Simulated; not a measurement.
## Single-point calculation, with input and output: RhN

The run: single-point calculation of RhN (F-43m, 2 atoms in the cell). Method and program: DFT PBE, scalar-relativistic, plane waves, PAW, no spin polarisation.

The structure was built on a prototype by a generator; it need not be a known phase.

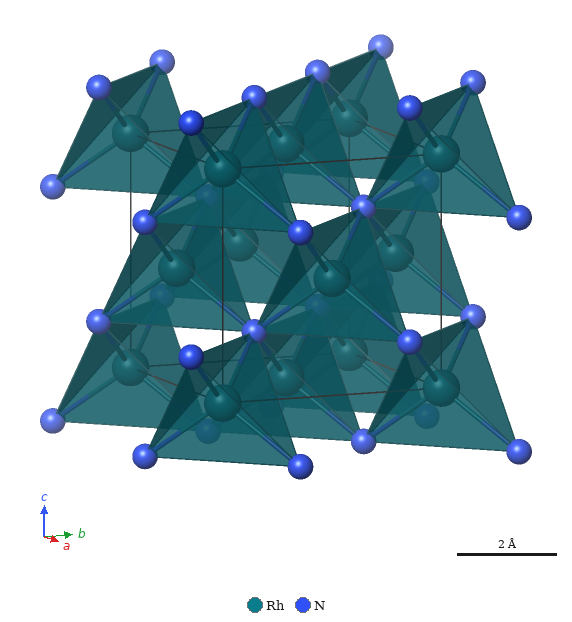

Fig. 1: The structure as given in the input (polyhedral view of the cell 4 times as large as that of the calculation, set on its symmetry axes, seen slightly off an axis; polyhedra are completed across the faces of the cell). An atom can appear more than once, as a periodic image.

## Summary

```csv
quantity,value
outcome,converged
space group (tolerance 0.01 Å),F-43m (216)
electrons treated,22
free energy,−6785.5847 eV
Fermi energy,12.451 eV
gap on the k-point mesh,none (metallic)
pressure,−22.96 GPa
largest force (length of the vector),under 0.001 eV/Å
hardware,"4 threads of Arm Neoverse V1, 24 GiB of memory available, shared host"
wall time,1.2 s (CPU time 3 s)
peak memory,0.32 GiB
```

The cell is under a tension of 23 GPa at this level, so it is not at its equilibrium volume.

## Input file
```yaml
crystal:
  lattice:
    - [0.0, 2.415056176, 2.415056176]
    - [2.415056176, 0.0, 2.415056176]
    - [2.415056176, 2.415056176, 0.0]
  atoms:
    - { symbol: Rh, position: [0.0, 0.0, 0.0] }
    - { symbol: "N", position: [0.25, 0.25, 0.25] }
basis:
  ecutwfc: 420
  ecutrho_ratio: 4
kpoints:
  mp_grid: { grid: [12, 12, 12] }
hamiltonian:
  xc: pbe
scf:
  occupations: { method: gaussian, width: 0.05 }
output:
  forces: true
  stress: true
  eigenvalues: true
```

Launch command:
```bash
dft run input.yaml --threads 4 --pin off --max-ram 9216MiB --backend cpu --events-out ev --progress --plain --runs-dir out
```

## Log
```
Engine: dft, aarch64-unknown-linux-gnu
Pseudopotentials: kind: paw
Pseudopotential: Rh, paw, valence charge 17, recommended cutoff 420 eV (normal), Rh.paw
Pseudopotential: N, paw, valence charge 5, recommended cutoff 420 eV (normal), N.paw
Functional definition: PBE
  parameter kappa = 0.804
  parameter beta = 0.06672455060314922
  exchange = pbe_x(kappa = kappa, mu = beta*pi^2/3)
  correlation = pbe_c(beta = beta)
Crystal: 2 atoms, lattice volume = 28.172 Å³
Basis set: ecut = 420 eV, 537 PW (Γ), exchange–correlation on 48×48×48 points (8 copies of the dense FFT grid, shifted against one another)
Bands: 15, of which v1, the nominal top of the filled ones, is band 11 counted from 1 (10 counted from 0)
Symmetry: 24 space group operations
Space group: F-43m (ITA 216), of the structure as read, at distance tolerance 3.0e-5 Å
k-points: 72 of 1728 (time reversal used)
Non-local potential: Rh, projectors of the file, l = 0: 3, l = 1: 2, l = 2: 2, l = 3: 1
Non-local potential: N, projectors of the file, l = 0: 2, l = 1: 2, l = 2: 1
PAW form: soft (Blöchl's): semilocal exchange-correlation on the pseudo side does not see the compensation charge
PAW one-centre angular grid: Rh, 590 points (default); XC on 64 Gauss nodes
PAW one-centre angular grid: N, 110 points (default); XC on 64 Gauss nodes
Initial density: superposition of atomic densities (neutral atoms: chi_scale 0, normalization atom), corrected by the library's trained network
Initial wavefunctions: pseudopotential atomic-orbital guess
Functional: x = pbe(κ = 0.804, μ = 0.2195149727645171), c = pbe(β = 0.06672455060314922)
SCF iter   1: F=—  HF=-6785.583944 eV  |F-HF|=—  |Δ(HF+E_count)|=         —  Δρ=7.06e-3  dr2=7.67e-3  ethr=1.77e-3  ⟨swp⟩=6.2  Hψ=5355  notcnv=0
preconditioner: auto → LDOS  [insulator: Δε(μ)=0.073 eV  Ē_g=9.641 eV  σ=0.050 eV  W_gap=0.56  n_scr=14 (ndim 8)  ℏωp=26.2 eV  f_vac=0.019  D(μ)=1.24/eV (n_scr^D=14)  ε∞_Penn≈8.4  β→1.0]
SCF iter   2: F=—  HF=-6785.584691 eV  |F-HF|=—  |Δ(HF+E_count)|=   7.47e-4  Δρ=9.39e-4  dr2=8.93e-5  ethr=3.49e-5  ⟨swp⟩=2.2  Hψ=2359  notcnv=0  defer=20
SCF iter   3: F=—  HF=-6785.584750 eV  |F-HF|=—  |Δ(HF+E_count)|=   5.90e-5  Δρ=2.62e-4  dr2=1.58e-5  ethr=4.06e-7  ⟨swp⟩=2.2  Hψ=1801  notcnv=0  defer=20
SCF iter   4: F=—  HF=-6785.584749 eV  |F-HF|=—  |Δ(HF+E_count)|=   1.30e-6  Δρ=6.12e-5  dr2=6.13e-7  ethr=7.18e-8  ⟨swp⟩=2.4  Hψ=1628  notcnv=0  defer=20
iter 5 did not close the SCF: its close was put off for the readings that it lacked (scf_convergence_deferred on its scf_iter line)
SCF iter   5: F=-6785.584749 eV  HF=-6785.584749 eV  |F-HF|=3.80e-9  |Δ(HF+E_count)|=   6.55e-8  Δρ=1.09e-5  dr2=1.86e-8  ethr=2.78e-9  ⟨swp⟩=2.2  Hψ=1466  notcnv=0  defer=20
SCF iter   6: F=-6785.584749 eV  HF=-6785.584749 eV  |F-HF|=7.64e-11  |Δ(HF+E_count)|=   4.15e-9  Δρ=1.65e-6  dr2=6.50e-10  ethr=8.46e-11  ⟨swp⟩=3.2  Hψ=3753  notcnv=0
SCF 1 converged in 6 iterations: F = -6785.584749 eV  dr2 = 6.50e-10
  greatest PAW one-centre occupation: 1.000 electrons in one spin orbital (limit 2), on the Rh atom at site 0 (counted from 0), in its partial waves of l = 0
```

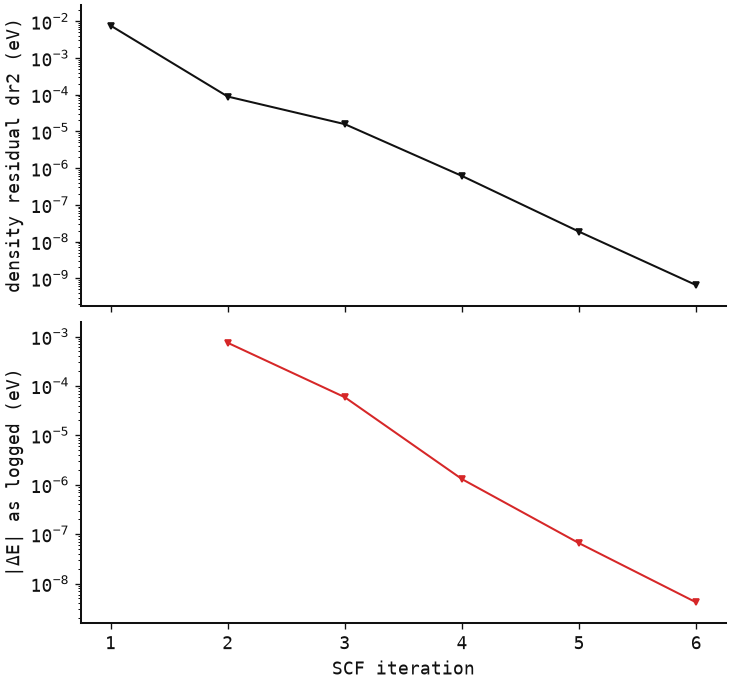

Fig. 2: Convergence of the self-consistent field: density residual dr2 and size of the energy change against the SCF iteration. The residual falls at every step.

```
SCF converged after 6 iterations
Free energy (F): -6785.584749 eV
Harris-Foulkes:  -6785.584749 eV  (|F-HF|=7.64e-11)
Internal energy: -6785.583170 eV  (E = F + TS)
E sigma→0 (E₀):  -6785.583960 eV
Entropy (-TS):   -0.001579 eV (-0.789 meV/atom)
Fermi energy:    12.450703 eV
--- Per-component energies (eV) ---
  E_band       = -237.921892
  E_kinetic    = 692.841978
  E_local      = -2385.807780  (includes V_loc(G=0)·N_el)
  E_nonlocal   = 401.756368
  E_hartree    = 845.898154
  E_xc         = -277.640921
  E_vxc        = -349.054810  (∫ρ·V_xc dr)
  E_paw        = -3713.463697  (= ΣΔE_a)
  E_vpaw       = -289.456030  (= ΣTr[D̂ρ^β])
  E_aug_tail   = 0.000950  (compensation charges beyond the density's cutoff)
  E_ewald      = -2349.168222
  E_smearing   = -0.001579  (= −TS)
  E_closure    = 0.000000  (closes the sum)
  Σ components = -6785.584749   (vs F -6785.584749, Δ=0.00e0)
--- Forces (eV/Å), atoms counted from 1 ---
  atom   1  Rh    -0.00000000     0.00000000    -0.00000000
  atom   2  N      0.00000000     0.00000000     0.00000000
  max |Σ_I F_I| component: 1.49e-16 eV/Å
--- Stress (GPa, compression-positive) ---
      -22.956449       0.000000       0.000000
        0.000000     -22.956449      -0.000000
        0.000000      -0.000000     -22.956449
  P = ⅓ Tr σ = -22.9564 GPa (-229.564 kbar)
--- Band table (eV; the first three rows and the last of 72) ---
  k-point 0: bands = ["-66.6284", "-34.4883", "-34.4883", "-34.4883", "-3.0973", "6.5703", "6.5703", "6.5703", "10.2854", "10.2854", "13.6704", "15.2062", "15.2062", "15.2062", "25.8795"]
  k-point 1: bands = ["-66.6281", "-34.4925", "-34.4890", "-34.4890", "-3.0489", "6.5241", "6.6119", "6.6119", "10.2658", "10.2658", "13.8584", "15.0726", "15.1572", "15.1572", "25.0997"]
  k-point 2: bands = ["-66.6274", "-34.5039", "-34.4908", "-34.4908", "-2.9176", "6.4445", "6.7214", "6.7214", "10.2337", "10.2337", "13.9028", "14.9986", "14.9986", "15.1560", "23.6032"]
  k-point 71: bands = ["-66.6229", "-34.5356", "-34.5253", "-34.5120", "-2.1944", "6.6661", "7.7090", "8.2037", "10.0704", "10.1868", "11.1926", "11.8589", "13.3504", "20.7708", "22.7863"]
```

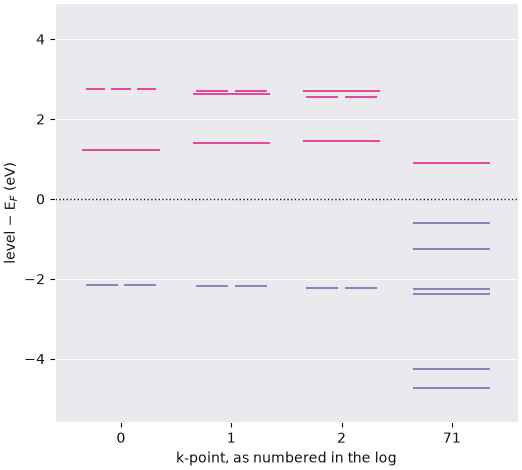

Fig. 3: Kohn–Sham levels near the Fermi level (dotted) at the few k-points that the log prints; levels within 0.02 eV of each other stand side by side. The system is metallic on the full mesh.
